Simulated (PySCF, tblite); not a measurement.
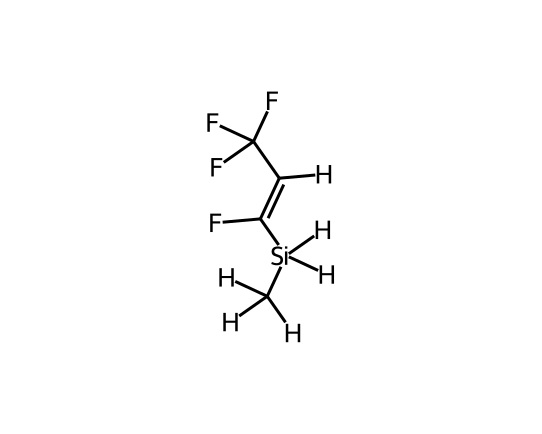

Skeletal drawing of a molecule.

Question: Give its SMILES.

Answer: C[SiH2]/C(F)=C/C(F)(F)F

Question: Give the formula, hydrogens included.

Answer: C4H6F4Si.

Question: An optimisation with GFN2-xTB gave a structure of which point group?

Answer: C1. Other conformers may differ.

More results for the same structure follow; atom numbers are the same in all pictures, views and colours differ. The computed structure is the end point of a GFN2-xTB optimisation. A GFN2-xTB frequency run at this geometry shows a minimum.

**Geometry**

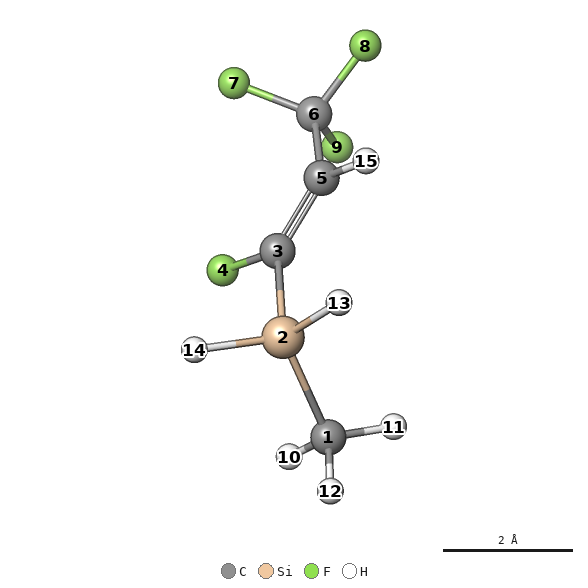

Numbered structure. A GFN2-xTB frequency run at this geometry shows a minimum.

Which atoms are bonded, and how long are the bonds?

| bond | length (Å) | order |
| --- | --- | --- |
| C1–Si2 | 1.894 | single |
| C1–H10 | 1.087 | single |
| C1–H11 | 1.087 | single |
| C1–H12 | 1.086 | single |
| Si2–C3 | 1.910 | single |
| Si2–H13 | 1.464 | single |
| Si2–H14 | 1.463 | single |
| C3–F4 | 1.344 | single |
| C3–C5 | 1.328 | double |
| C5–C6 | 1.498 | single |
| C5–H15 | 1.075 | single |
| C6–F7 | 1.343 | single |
| C6–F8 | 1.343 | single |
| C6–F9 | 1.345 | single |

**Electronic properties**

A GFN2-xTB frequency run at this geometry shows a minimum. Properties computed with CAM-B3LYP/def2-SVPD, gas phase (PySCF 2.14.0). Excitations: vertical, linear response.

Question: Give the lowest vertical singlet excitation at this level.

Answer: 6.93 eV.

Question: Give the dipole moment at this level.

Answer: 4.12 D.

Question: Estimate the HOMO energy (Kohn–Sham orbital).

Answer: −9.77 eV.

Question: Give the HOMO–LUMO gap at this level.

Answer: 9.72 eV.

**NMR shielding**

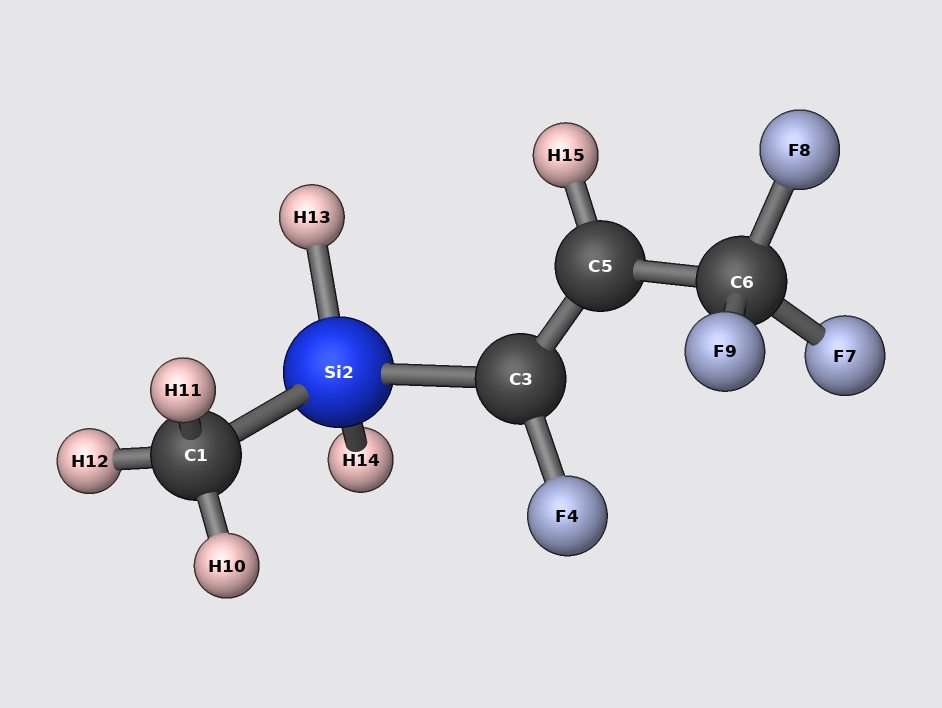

A GFN2-xTB frequency run at this geometry shows a minimum. Properties computed with GIAO PBE0/pcSseg-1 NMR shielding, non-relativistic, gas phase (PySCF 2.14.0). Principal shieldings σ11 ≤ σ22 ≤ σ33, span Ω = σ33 − σ11, skew κ = 3(σiso − σ22)/Ω.

Give the shielding tensors of the Si atoms.

```json
{"atom": "Si2", "σ11": "370.2", "σ22": "399.3", "σ33": "417.7", "σiso": "395.8", "Ω": "47.4", "κ": "−0.23"}
```

Shieldings and span in ppm.

**Polarisability**

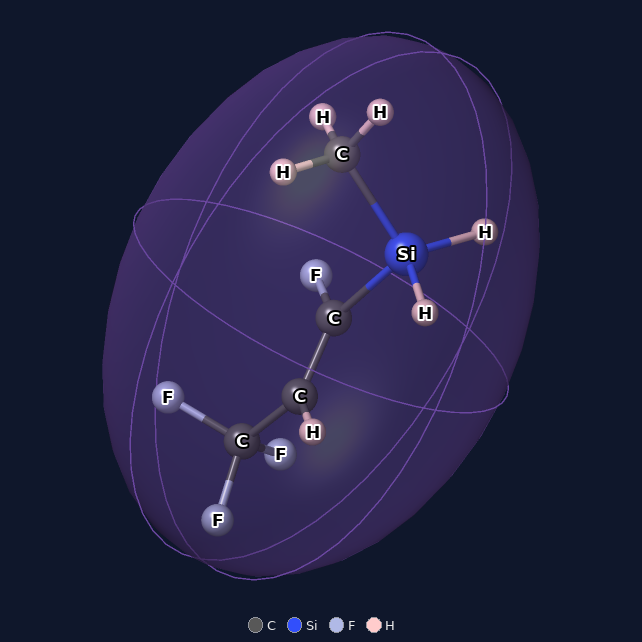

The ellipsoid shows the static dipole polarisability: its half-axes are proportional to the principal values. A GFN2-xTB frequency run at this geometry shows a minimum. Computed with CAM-B3LYP/def2-SVPD (PySCF 2.14.0).

Question: Give the principal values, the mean and the anisotropy.

Answer: Principal values 67.8, 70.8, 98.5 bohr³; mean 79.0 bohr³ (11.71 Å³); anisotropy 29.3 bohr³, so the longest axis is 1.45 times the shortest.

**Charges**

The questions are on IAO charges. A GFN2-xTB frequency run at this geometry shows a minimum. Level of theory: PBE0/pcSseg-1, gas phase (PySCF 2.14.0).

Question: Which atom carries the highest charge (most positive or least negative)?

Answer: C6 (0.81 e).

Question: And the lowest?

Answer: C1 (−0.72 e).

List the IAO charges.

```csv
atom,value (e)
C1,−0.72
Si2,0.77
C3,0.06
F4,−0.26
C5,−0.27
C6,0.81
F7,−0.28
F8,−0.28
F9,−0.28
H10,0.17
H11,0.16
H12,0.16
H13,−0.12
H14,−0.11
H15,0.18
```

The geometry is semi-empirical. Around Si such bond lengths and angles can be off by a tenth of an ångström or more and by several degrees, and values that hang on the shape move with them.

Wall times with 15 atoms in the input: PBE0/pcSseg-1 NMR shielding in PySCF, 67 s; TDDFT CAM-B3LYP/def2-SVPD in PySCF, 2.5 min. They ran on one thread of Arm Neoverse N1. The hosts were shared with other jobs.
